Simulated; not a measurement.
**Geometry relaxation, with input and output: CCl2Ga**

CCl2Ga, multiplicity 2, computed with PBE0/def2-SVP, UKS.

Figures and captions count atoms from 1; the log counts them from 0 in places.

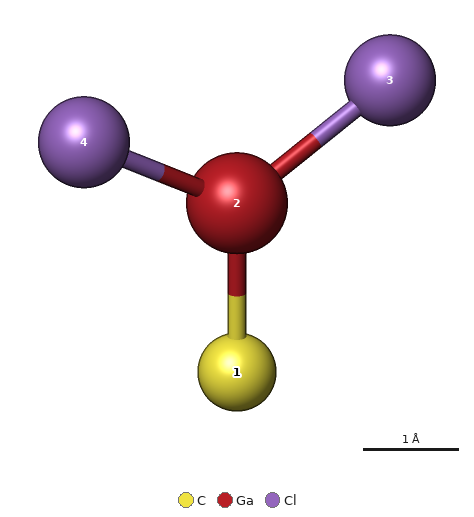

The structure as given in the input (ball-and-stick view, seen at a tilt; atoms are numbered from 1 in the order of the input). Sticks mark near contacts.

The input
```yaml
crystal:
  periodic: [false, false, false]
  atoms:
    - symbol: C
      position_ang: [0.493500, -0.715000, 1.025200]
    - symbol: Ga
      position_ang: [-0.199400, 0.288700, -0.455700]
    - symbol: Cl
      position_ang: [-1.735500, -0.526200, -1.643200]
    - symbol: Cl
      position_ang: [0.581700, 2.197000, -0.881800]
basis:
  gaussian:
    orbitals: def2-SVP
hamiltonian:
  xc: {name: PBE0}
relax: {}
magnetization:
  spin_polarized: true
  initial_magnetization: 1
```

Run on 1 thread of Arm Neoverse V2, 112 GiB of memory available, shared host.

Command:
```bash
dft run job.yaml --threads 1 --pin off --max-ram 3480MiB --events-out events.jsonl --progress --plain --runs-dir runs
```

Output
```
The last accepted step is kept in runs//last_step.txt (removed where the run ends without a failure and the disk answers)
Functional definition: PBE0
  name "PBE0"
  parameter a = 0.25
  parameter kappa = 0.804
  parameter beta = 0.06672455060314922
  exchange = (1 - a)*pbe_x(kappa = kappa, mu = beta*pi^2/3) + a*exact_x
  correlation = pbe_c(beta = beta)
835 factors; integrals over basis functions are off by at most 2.2e-4 eV
mean field evaluation 1: about -78424.3545 eV, gradient 1.8e1 eV
mean field evaluation 2: about -78423.7343 eV, gradient 2.3e1 eV
mean field evaluation 4: about -78425.5029 eV, gradient 4.4e-1 eV
mean field evaluation 8: about -78425.5153 eV, gradient 5.6e-2 eV
mean field evaluation 16: about -78425.5153 eV, gradient 6.8e-4 eV
mean field evaluation 32: about -78425.6645 eV, gradient 3.7e-1 eV
mean field evaluation 64: about -78425.5624 eV, gradient 3.1e0 eV
mean field -78425.73181744 eV, -2882.0924854206 hartree, gradient 1.3e-6 eV, S^2 1.352090; 12 other end points of the search recorded, 0 dependent functions left out
the calculation of the forces begins
reference -78425.73184111 eV, -2882.0924862906 hartree; 36, 35 occupied and 46, 47 virtual orbitals, 835 factors
relax step   1: F+E_penalty+E_count = -78425.73181744 eV  Δ(F+E_penalty+E_count) = +0.000e0 eV  max|allowed force component| = 7.315e-1 eV/Å  Δτ_max = 0.0000 Å  (303 SCF iters, accepted)
these checks for a lower state are left out or cut short: starts, cluster_reference, orbital_swaps, neighbouring_geometries, increment
835 factors; integrals over basis functions are off by at most 2.2e-4 eV
mean field -78425.77333945 eV, -2882.0940113265 hartree, gradient 4.8e-7 eV, S^2 1.327484; 0 other end points of the search recorded, 0 dependent functions left out
the calculation of the forces begins
reference -78425.77336317 eV, -2882.0940121979 hartree; 36, 35 occupied and 46, 47 virtual orbitals, 835 factors
relax step   2: F+E_penalty+E_count = -78425.77333945 eV  Δ(F+E_penalty+E_count) = -4.152e-2 eV  max|allowed force component| = 3.112e-1 eV/Å  Δτ_max = 0.0437 Å  (116 SCF iters, accepted)
these checks for a lower state are left out or cut short: starts, cluster_reference, orbital_swaps, neighbouring_geometries, increment
835 factors; integrals over basis functions are off by at most 2.2e-4 eV
mean field evaluation 96: about -78425.7793 eV, gradient 2.5e-5 eV
mean field -78425.77930817 eV, -2882.0942306729 hartree, gradient 5.6e-6 eV, S^2 1.311756; 0 other end points of the search recorded, 0 dependent functions left out
the calculation of the forces begins
reference -78425.77933188 eV, -2882.0942315441 hartree; 36, 35 occupied and 46, 47 virtual orbitals, 835 factors
relax step   3: F+E_penalty+E_count = -78425.77930817 eV  Δ(F+E_penalty+E_count) = -5.969e-3 eV  max|allowed force component| = 2.406e-2 eV/Å  Δτ_max = 0.0256 Å  (57 SCF iters, accepted)
these checks for a lower state are left out or cut short: starts, cluster_reference, orbital_swaps, neighbouring_geometries, increment
835 factors; integrals over basis functions are off by at most 2.2e-4 eV
mean field -78425.77935434 eV, -2882.0942323696 hartree, gradient 9.2e-6 eV, S^2 1.310481; 0 other end points of the search recorded, 0 dependent functions left out
the calculation of the forces begins
reference -78425.77937805 eV, -2882.0942332409 hartree; 36, 35 occupied and 46, 47 virtual orbitals, 835 factors
relax step   4: F+E_penalty+E_count = -78425.77935434 eV  Δ(F+E_penalty+E_count) = -4.617e-5 eV  max|allowed force component| = 1.914e-3 eV/Å  Δτ_max = 0.0015 Å  (51 SCF iters, accepted)
these checks for a lower state are left out or cut short: starts, cluster_reference, orbital_swaps, neighbouring_geometries, increment
835 factors; integrals over basis functions are off by at most 2.2e-4 eV
mean field -78425.77935487 eV, -2882.0942323891 hartree, gradient 3.3e-6 eV, S^2 1.310452; 0 other end points of the search recorded, 0 dependent functions left out
the calculation of the forces begins
reference -78425.77937858 eV, -2882.0942332604 hartree; 36, 35 occupied and 46, 47 virtual orbitals, 835 factors
relax step   5: F+E_penalty+E_count = -78425.77935487 eV  Δ(F+E_penalty+E_count) = -5.326e-7 eV  max|allowed force component| = 6.732e-4 eV/Å  Δτ_max = 0.0003 Å  (46 SCF iters, accepted)
835 factors; integrals over basis functions are off by at most 2.2e-4 eV
mean field evaluation 128: about -78425.5995 eV, gradient 1.3e-1 eV
mean field evaluation 160: about -78425.7723 eV, gradient 2.1e-1 eV
```

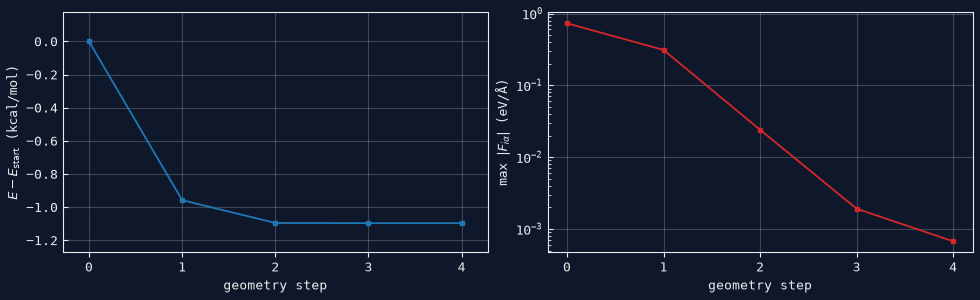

Progress of the relaxation, step by step (the first geometry is step 0 here and step 1 in the log).

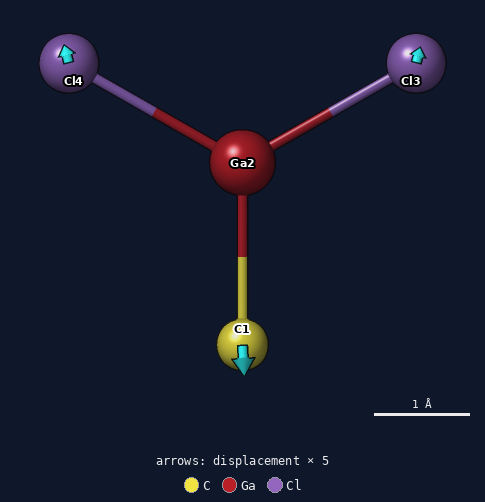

The starting structure with the displacements as teal arrows, magnified 5 times (ball-and-stick view, seen on its broad side). The two geometries are laid on each other by the best rigid fit. The atom that moves furthest after the best rigid fit is C1 (0.070 Å). Largest moves by element: C 0.070 Å, Cl 0.042 Å, Ga 0.008 Å. Distances before and after: C1–Ga2 1.918 → 1.981 Å, Ga2–Cl3 2.106 → 2.138 Å. After 4 geometry steps the energy has fallen by 1.10 kcal/mol. The largest force component goes from 0.73 to 0.00067 eV/Å. (Atoms are counted from 1 in the order of the input.)

```
mean field -78425.77935487 eV, -2882.0942323891 hartree, gradient 3.3e-6 eV, S^2 1.310452; 6 other end points of the search recorded, 0 dependent functions left out
the calculation of the forces begins
reference -78425.77937858 eV, -2882.0942332604 hartree; 36, 35 occupied and 46, 47 virtual orbitals, 835 factors
Total energy: -78425.77937858 eV, -2882.0942332604 hartree
Atom 0 at     0.516039    -0.754762     1.078290 Å, force    -0.000321    -0.000176    -0.000244 eV/Å
Atom 1 at    -0.194797     0.287379    -0.449584 Å, force     0.000673     0.000649     0.000319 eV/Å
Atom 2 at    -1.754608    -0.514576    -1.672961 Å, force    -0.000128    -0.000211    -0.000000 eV/Å
Atom 3 at     0.573666     2.226459    -0.911245 Å, force    -0.000224    -0.000262    -0.000075 eV/Å
Dipole moment:     0.032455    -0.059055     0.077669 e Å
```

Trajectory as extended XYZ (Å, eV, eV/Å), 5 frames, from step=1 to step=5
```
4
Properties=species:S:1:pos:R:3:forces:R:3 step=1 energy=-78425.73182
C     0.4935   -0.7150    1.0252    0.3392  -0.5008   0.7315
Ga   -0.1994    0.2887   -0.4557   -0.0911   0.1811  -0.2287
Cl   -1.7355   -0.5262   -1.6432   -0.4237  -0.1887  -0.3524
Cl    0.5817    2.1970   -0.8818    0.1757   0.5084  -0.1504
4
Properties=species:S:1:pos:R:3:forces:R:3 step=2 energy=-78425.77334
C     0.5082   -0.7391    1.0586    0.1434  -0.2144   0.3112
Ga   -0.1949    0.2845   -0.4477   -0.1127   0.1855  -0.2562
Cl   -1.7524   -0.5216   -1.6656   -0.0361  -0.0090  -0.0349
Cl    0.5794    2.2207   -0.9007    0.0054   0.0380  -0.0200
4
Properties=species:S:1:pos:R:3:forces:R:3 step=3 energy=-78425.77931
C     0.5163   -0.7537    1.0779    0.0102  -0.0169   0.0232
Ga   -0.1946    0.2861   -0.4484   -0.0095   0.0191  -0.0241
Cl   -1.7541   -0.5131   -1.6734   -0.0034  -0.0049  -0.0005
Cl    0.5727    2.2252   -0.9115    0.0028   0.0026   0.0014
4
Properties=species:S:1:pos:R:3:forces:R:3 step=4 energy=-78425.77935
C     0.5163   -0.7546    1.0784   -0.0002  -0.0008   0.0003
Ga   -0.1949    0.2872   -0.4495    0.0005   0.0019  -0.0007
Cl   -1.7547   -0.5143   -1.6732   -0.0002  -0.0007   0.0002
Cl    0.5736    2.2263   -0.9112   -0.0001  -0.0004   0.0002
4
Properties=species:S:1:pos:R:3:forces:R:3 step=5 energy=-78425.77936
C     0.5160   -0.7548    1.0783   -0.0003  -0.0002  -0.0002
Ga   -0.1948    0.2874   -0.4496    0.0007   0.0006   0.0003
Cl   -1.7546   -0.5146   -1.6730   -0.0001  -0.0002   0.0000
Cl    0.5737    2.2265   -0.9112   -0.0002  -0.0003  -0.0001
```

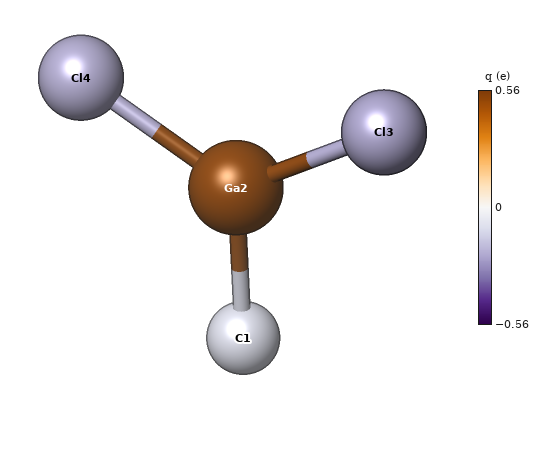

Mulliken charges, as the colour of each atom (ball-and-stick view, seen at a tilt; atoms are numbered from 1 in the order of the input). By element: C −0.10, Ga +0.54 and Cl −0.22 e.

Key numbers

- outcome: converged
- total energy: −2882.094233 hartree
- basis functions: 82
- largest force: 0.001 eV/Å
- ⟨S²⟩: 1.310
- SCF solution under orbital rotations: stable
- dipole moment: 0.49 D
- wall time: 83 s
- peak memory: 0.28 GiB

Notes

⟨S²⟩ is 1.31 against 0.75 for a pure state: the solution is spin-contaminated.
